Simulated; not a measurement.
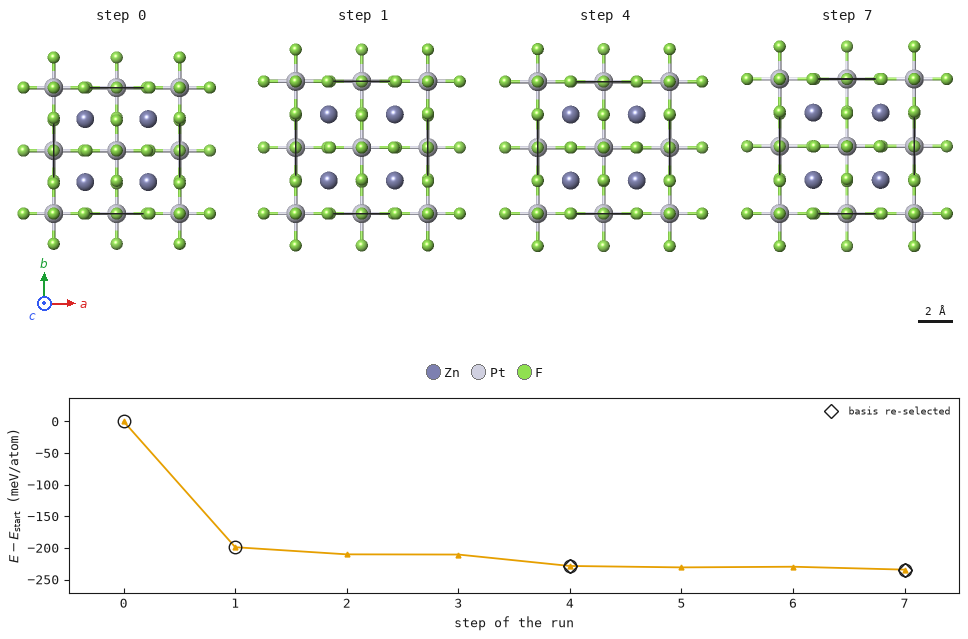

Frames of a relaxation of crystalline Zn₂PtF₆ (a generated structure, set up in Fm-3m) (coarse preliminary run), marked on the history of the run. Style: ball-and-stick. Shown: the conventional cell (4 times the calculation's cell), along the c axis. Lengths and directions refer to the drawn axes.

All numbers below come from an electronic-structure code, DFT PBE, scalar-relativistic, plane waves, PAW. (plane-wave cutoff 420 eV; k-point mesh 4 × 4 × 4; occupations gaussian; smearing width 0.1 eV; no spin polarisation; cell and atoms relaxed; force threshold 0.04 eV/Å; at most 70 steps)

Describe the path.

Answer. The largest moves relative to the cell, 0.017 Å, are those of F atoms. Zn and Pt stay in place. The volume changes by +21.9 %, with a = b = c 7.577 → 8.094 Å (+6.8 %). Some distances before and after: F–Pt 1.815 → 1.956 Å. The space group stays Fm-3m (No. 225). After 5 accepted moves (7 points after the start) the energy has fallen by 234 meV per atom. The largest force component goes from 4.3 to 0.002 eV/Å. The pressure goes from 31.07 to 0.23 GPa. The SCF was repeated twice at an unchanged geometry on a basis and grid sized afresh for the cell, which shifted the energy by 18.1 meV per atom at most. The run took 26 s on 1 thread of Arm Neoverse V2, with other jobs on the host, peak memory 0.41 GiB. Energy changes below include the shifts from bases selected anew. From step 0 to 1: volume +15.5 %, energy −199 meV per atom. From step 1 to 4: F atoms move most (0.04 Å), volume −0.5 %, energy −29.7 meV per atom. From step 4 to 7: F atoms move most (0.04 Å), volume +6.1 %, energy −5.8 meV per atom.

```json
{"step": "0", "E − E(0), meV/atom": "0.00", "largest force component, eV/Å": "4.3344", "pressure, GPa": "31.07", "volume, Å³/atom": "12.083", "note": ""}
{"step": "1", "E − E(0), meV/atom": "-198.85", "largest force component, eV/Å": "0.9163", "pressure, GPa": "3.92", "volume, Å³/atom": "13.954", "note": ""}
{"step": "2", "E − E(0), meV/atom": "-210.14", "largest force component, eV/Å": "0.1906", "pressure, GPa": "1.19", "volume, Å³/atom": "13.813", "note": ""}
{"step": "3", "E − E(0), meV/atom": "-210.46", "largest force component, eV/Å": "0.0178", "pressure, GPa": "0.06", "volume, Å³/atom": "13.886", "note": ""}
{"step": "4", "E − E(0), meV/atom": "-228.53", "largest force component, eV/Å": "0.0219", "pressure, GPa": "2.20", "volume, Å³/atom": "13.886", "note": "same geometry, new basis"}
{"step": "5", "E − E(0), meV/atom": "-230.76", "largest force component, eV/Å": "0.0042", "pressure, GPa": "0.88", "volume, Å³/atom": "14.374", "note": ""}
{"step": "6", "E − E(0), meV/atom": "-229.72", "largest force component, eV/Å": "0.0019", "pressure, GPa": "0.11", "volume, Å³/atom": "14.730", "note": ""}
{"step": "7", "E − E(0), meV/atom": "-234.30", "largest force component, eV/Å": "0.0020", "pressure, GPa": "0.23", "volume, Å³/atom": "14.730", "note": "same geometry, new basis"}
```
